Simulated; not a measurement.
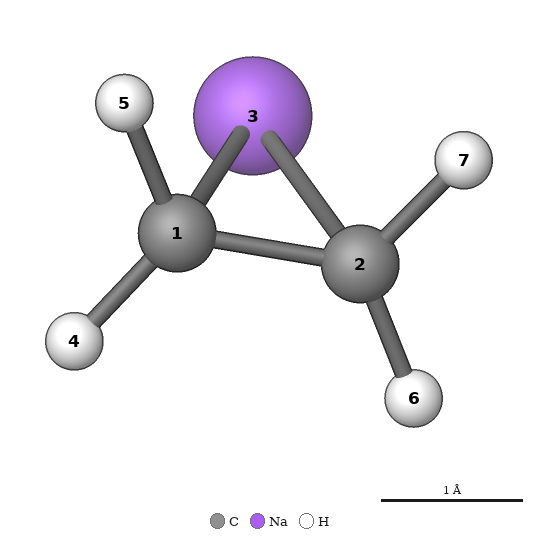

The view is orthographic, and the bar gives the scale. Charge +1, singlet. The geometry was computed by an optimisation with PBE0-D4/def2-TZVP. No frequency run is at hand to confirm it as a minimum.

Give an XYZ file in the frame of the picture: x to the right, y up, z towards the viewer, origin at the mean of the atomic positions.

```xyz
7
C2H4Na
C   -0.64  -0.02   0.40
C    0.67  -0.24   0.26
Na  -0.10   0.82  -2.13
H   -1.37  -0.79   0.19
H   -1.02   0.91   0.82
H    1.05  -1.20  -0.08
H    1.41   0.50   0.55
```

The PBE0-D4/def2-TZVP run behind this (7 atoms in its input) took 4.7 s on 2 threads of AMD EPYC 9R45. The host was shared, and the program was a development build.
